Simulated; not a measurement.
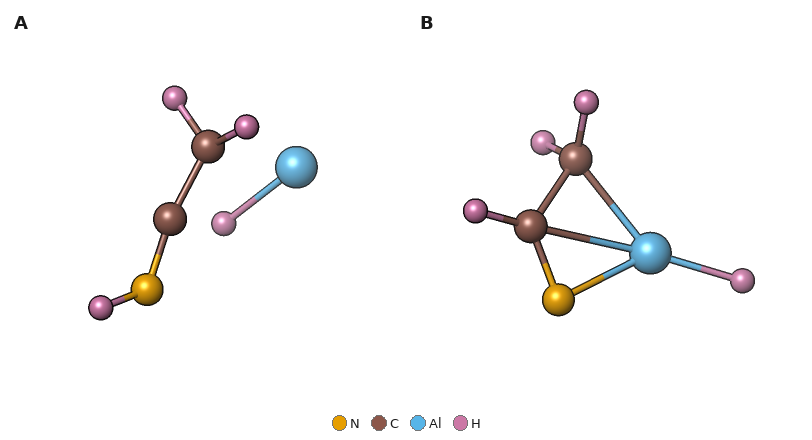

2 stationary structures of one formula. Geometries: PBE-D4/def2-SVP. Electronic energies: PBE-D4/def2-SVP, without zero-point energy. No frequency run is at hand to confirm each as a minimum. Each is one conformer, not always the lowest.

**Which structure is the most stable?**

B is lowest; A lies 1.566 eV above it (C1).

Run times: of two timed runs behind this (inputs of 8 atoms), the shorter needed 22 s of wall time and the longer 47 s, on 2 threads of Arm Neoverse V1. The hosts were shared with other jobs. The program was a development build.
